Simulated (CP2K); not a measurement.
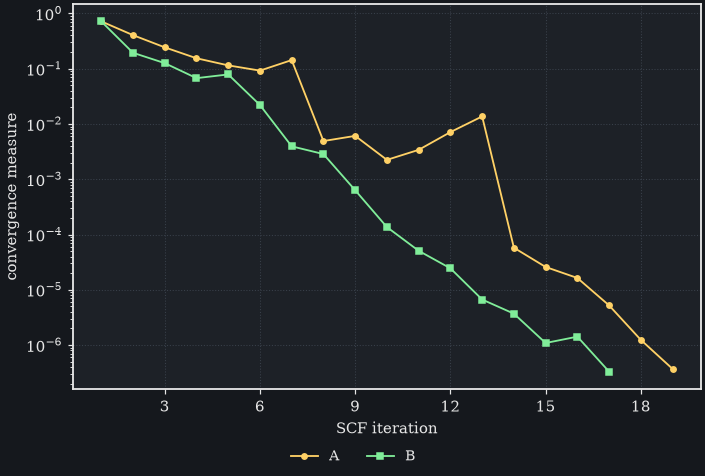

Two SCF runs that differ in one setting.
- system: CH₃B₂I (SMILES IB1BC1)
- method: RHF PM6 (CP2K 2026.2)

A: usual settings
B: alpha set to 0.8 (from 0.4)

How did each SCF end?

Run B converged in 17 iterations. Run A converged in 19 iterations. CP2K mixes the density linearly, with weight alpha, until the error falls below EPS_DIIS, and only then turns to DIIS. That happens at step 7 with the usual settings and at step 5 in the changed run. Both end at the same energy within 1 meV.

Two timed runs behind this (inputs of 7 atoms) needed 0.85 s of wall time each, on one thread of Intel Xeon 6975P-C (Granite Rapids). The hosts were shared with other jobs, which can slow a run.
